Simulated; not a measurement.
**Run report: GaHF (charge +1), single-point calculation**

The run: single-point calculation of GaHF, charge +1. Method and program: B3LYP/def2-TZVPP, RKS.

The geometry is that of the parent species in another charge or spin state. The geometry comes from this level: PBE0-D4/def2-TZVP.

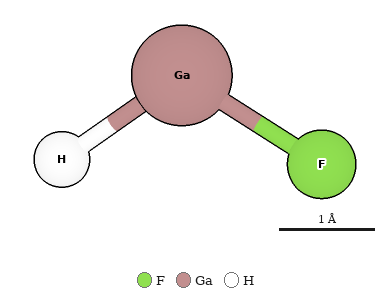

Fig. 1: The input geometry (ball-and-stick view, seen at a tilt). Sticks mark near contacts. Bond lengths as drawn: F–Ga 1.77 Å and Ga–H 1.61 Å.

### Input
```yaml
basis:
  gaussian:
    orbitals: def2-TZVPP
crystal:
  periodic: [false, false, false]
  atoms:
    - {symbol: F, position_ang: [-1.252000, 0.451400, -0.644800]}
    - {symbol: Ga, position_ang: [0.292400, 0.469800, 0.214100]}
    - {symbol: H, position_ang: [0.948600, -0.985900, 0.417400]}
total_charge: 1
hamiltonian:
  xc: {name: B3LYP}
accuracy: high
output: {orbitals: {seedname: orbitals}}
```

Command:
```bash
dft run input.yaml --threads 1 --pin off --max-ram 2610MiB --events-out events.jsonl --progress --plain --runs-dir runs
```

### What the program printed
```
Functional definition: B3LYP
  name "B3LYP"
  parameter a0 = 0.2
  parameter ax = 0.72
  parameter ac = 0.81
  exchange = (1 - a0 - ax)*slater_x + ax*b88_x + a0*exact_x
  correlation = (1 - ac)*vwn_rpa_c + ac*lyp_c
1368 factors; integrals over basis functions are off by at most 4.7e-9 eV
mean field evaluation 1: about -55086.9824 eV, gradient 1.1e2 eV
mean field evaluation 2: about -54838.0405 eV, gradient 2.5e2 eV
mean field evaluation 4: about -55104.2909 eV, gradient 1.1e1 eV
mean field evaluation 8: about -55104.6378 eV, gradient 6.9e-1 eV
mean field evaluation 16: about -55104.6541 eV, gradient 6.5e-5 eV
mean field -55104.65411144 eV, -2025.0586873192 hartree, gradient 5.5e-8 eV, S^2 0.000000; 0 other end points of the search recorded, 0 dependent functions left out
reference -55104.65414110 eV, -2025.0586884092 hartree; 20, 20 occupied and 73, 73 virtual orbitals, 1368 factors
Total energy: -55104.65414110 eV, -2025.0586884092 hartree
```

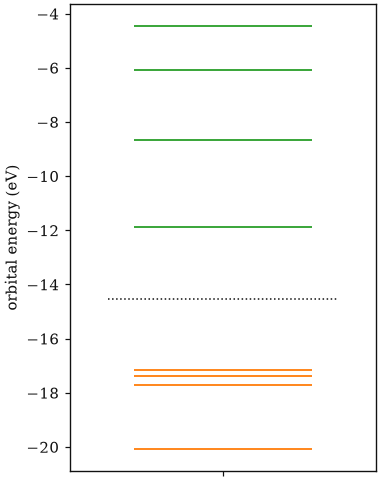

Fig. 2: Orbital energies near the frontier; the dotted line parts filled from empty levels, and levels within 0.02 eV of each other stand side by side. Highest filled −17.17 eV, lowest empty −11.89 eV, 5.28 eV apart.

### Key numbers

```tsv
quantity	value
outcome	converged
total energy	−2025.058688 hartree
basis functions	93
SCF solution under orbital rotations	stable
HOMO	−17.17 eV
LUMO	−11.89 eV
hardware	1 thread of Arm Neoverse V1, 112 GiB of memory available, shared host
wall time	6.6 s
peak memory	0.21 GiB
```
